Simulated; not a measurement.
Input of the run:

```
crystal:
  lattice:
    - [-1.6687069978, 1.6687069978, 6.4536600448]
    - [1.6687069978, -1.6687069978, 6.4536600448]
    - [1.6687069978, 1.6687069978, -6.4536600448]
  atoms:
    - { symbol: K, position: [0.0, 0.0, 0.0] }
    - { symbol: Ge, position: [0.6950969365, 0.6950969365, 0.0] }
    - { symbol: Ge, position: [0.3049030635, 0.3049030635, 0.0] }
basis:
  ecutwfc: 420
kpoints:
  mp_grid: { grid: [18, 18, 18] }
  band_path:
    path:
      - [[0.0, 0.0, 0.0], [0.0, 0.0, 0.5], [0.25, 0.25, 0.25], [0.0, 0.5, 0.0], [0.0, 0.0, 0.0], [0.5, 0.5, -0.5], [0.26671429, 0.73328571, -0.26671429]]
      - [[-0.26671429, 0.26671429, 0.26671429], [0.0, 0.0, 0.0]]
      - [[0.0, 0.0, 0.5], [-0.03342859, 0.03342859, 0.5]]
      - [[0.5, 0.5, -0.03342859], [0.5, 0.5, -0.5]]
    npoints: 14
hamiltonian:
  xc: pbe
  dispersion: d3bj
scf:
  occupations: { method: gaussian, width: 0.1 }
  n_extra_bands: 7
output:
  forces: true
  stress: true
  eigenvalues: true
  populations: true
  dos: { projected: true, de: 0.02, nscf_kmesh: { grid: [22, 22, 22] } }
  bader: true
  write_density: true
  write_potential: true
  elf: true
  volumetric_format: npy
```

Command:
```bash
dft run input.yaml --threads 1 --pin off --max-ram 2560MiB --backend cpu --events-out ev --progress --plain --runs-dir out
```

What will the band structure and density of states look like? The path is Γ–X–P–N–Γ–M–S|S0–Γ|X–R|G–M.

A metal: 3 bands cross the Fermi level along this path. Bands cross the Fermi level on Γ–X, P–N, N–Γ, M–S, S0–Γ and G–M, and not on X–P, Γ–M and X–R. At P the nearest levels lie 0.24 eV below and 0.73 eV above the Fermi level. The density of states at the Fermi level is about 0.87 per eV and cell (mean within 0.25 eV), or 0.29 per atom.

The structure is an invented one, so it need not be a known or stable phase.

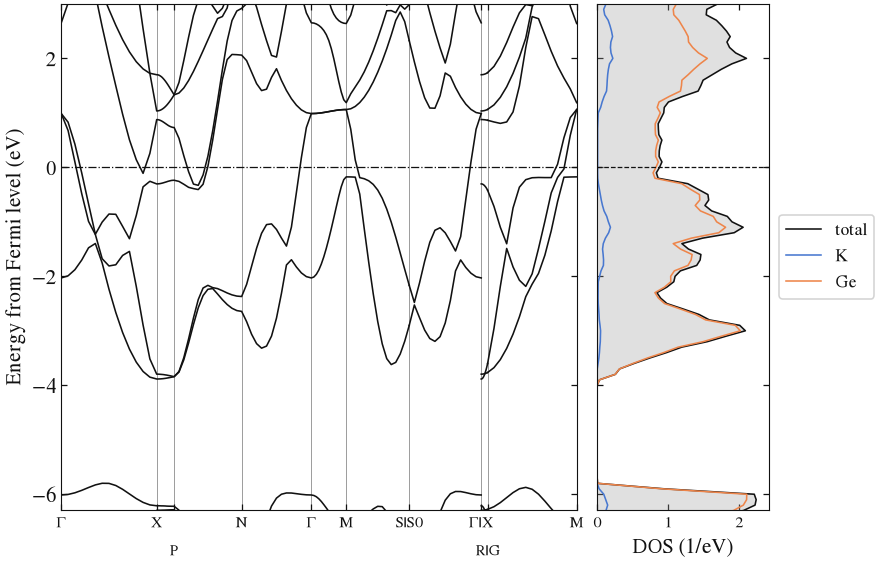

Band structure and density of states. Energies are counted from the Fermi level. The partial curves are projected on Löwdin-orthogonalised atomic shells.

Cost: the PBE+D3(BJ) single point behind this (3 atoms in its input) took 4.3 min of wall time on one thread of Arm Neoverse N1, with a peak memory of 1.2 GiB. The host was shared, and the program was a development build.
